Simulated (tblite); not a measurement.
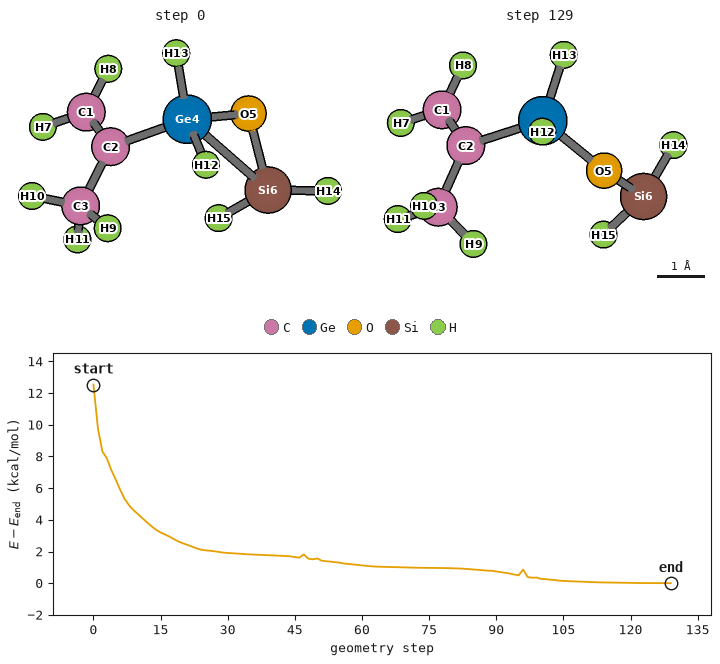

First and last geometry of a relaxation of C$_{3}$H$_{9}$GeOSi (multiplicity 2), with the history of the run. Style: ball-and-stick. Shown face on.

These are results of tblite, GFN2-xTB geometry optimisation, gas phase, not measurements. 

Q: What do the curves and the structures tell?

A: It converged. The energy falls by 12.5 kcal/mol in 129 geometry steps. O5 moves most after the best rigid fit: 1.47 Å. Largest moves by element: O 1.47 Å, H 1.06 Å, Si 0.37 Å, Ge 0.14 Å, C 0.11 Å. Some distances before and after: Ge4–Si6 2.783 → 3.213 Å, O5–Si6 1.727 → 1.620 Å, Ge4–H12 1.562 → 1.510 Å, Ge4–H13 1.566 → 1.517 Å. Among the angles between lasting bonds that change: Ge4–O5–Si6 105.0° → 144.2°, O5–Ge4–H12 110.8° → 100.5°, C2–Ge4–H12 110.4° → 115.2°. Among other motions, groups turn about O5–Si6 by about 135°, Ge4–O5 by about 130°, C2–C3 by about 55°. The run took 0.75 s on 1 thread of Arm Neoverse V2, with other jobs on the host.

| step | E − E(0), kcal/mol |
| --- | --- |
| 0 | 0.00 |
| 1 | -2.76 |
| 2 | -4.23 |
| 3 | -4.66 |
| 4 | -5.40 |
| 5 | -6.01 |
| 6 | -6.66 |
| 7 | -7.24 |
| 8 | -7.64 |
| 9 | -7.94 |
| 10 | -8.20 |
| 16 | -9.47 |
| 23 | -10.34 |
| 29 | -10.61 |
| 35 | -10.72 |
| 41 | -10.79 |
| 48 | -10.99 |
| 54 | -11.22 |
| 60 | -11.42 |
| 66 | -11.52 |
| 73 | -11.57 |
| 79 | -11.59 |
| 85 | -11.68 |
| 91 | -11.85 |
| 98 | -12.20 |
| 104 | -12.38 |
| 110 | -12.46 |
| 116 | -12.51 |
| 123 | -12.53 |
| 129 | -12.54 |
